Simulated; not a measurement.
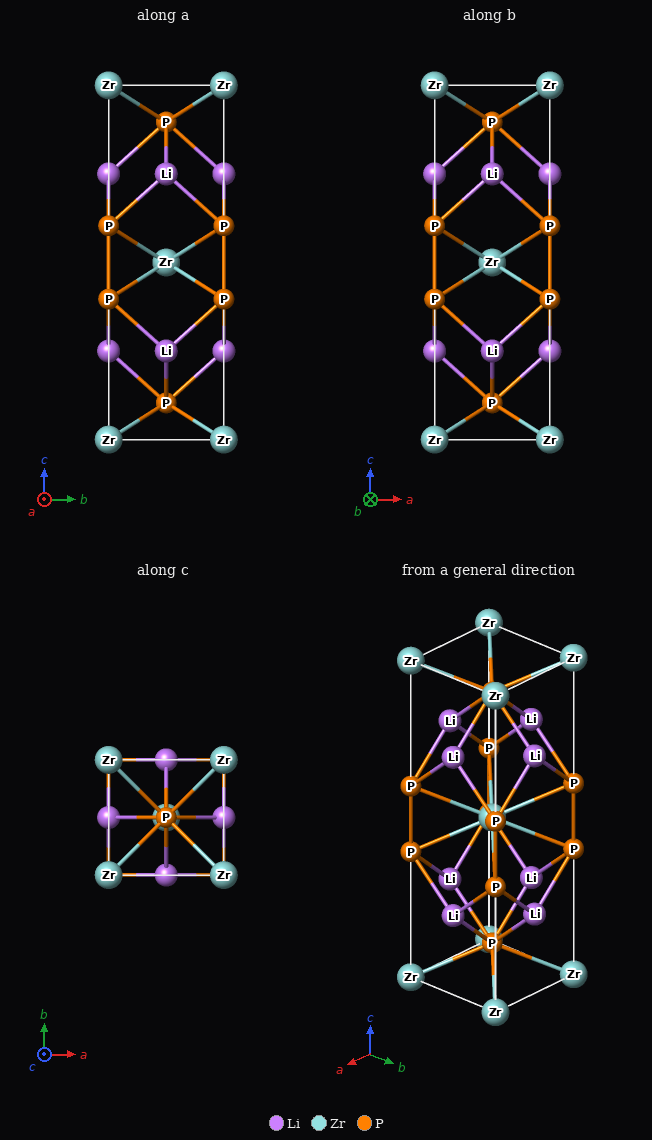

The crystal in a ball-and-stick representation, seen along the a axis, along the b axis, along the c axis and from a general direction. The box is the conventional unit cell; atoms on or close to its faces, edges and corners are drawn wherever they repeat.

Q: What composition does the cell have?

A: Li2ZrP2. The cell holds 4 Li, 2 Zr, 4 P, counting shared atoms by their share.

Q: Which of the Bravais lattices applies?

A: Body-centred tetragonal.

Q: Space group?

A: I4/mmm (No. 139), with Li on 4d, Zr on 2a and P on 4e.

Q: What is the name of this structure type?

A: ThCr₂Si₂ type.

Q: Which atoms are bonded to Zr?

A: Eight P. Some metal-metal contacts may not be counted.

The model was built from a textbook structure type filled with these elements (whether it is the usual form wasn't checked). Relaxation method: DFT PBE, scalar-relativistic, plane waves, PAW.

The PBE cell relaxation behind this (5 atoms in its input) needed 2.9 min on one thread of Arm Neoverse V1, with a peak memory of 0.59 GiB. The host was shared, so the time is rough. The program was a development build.
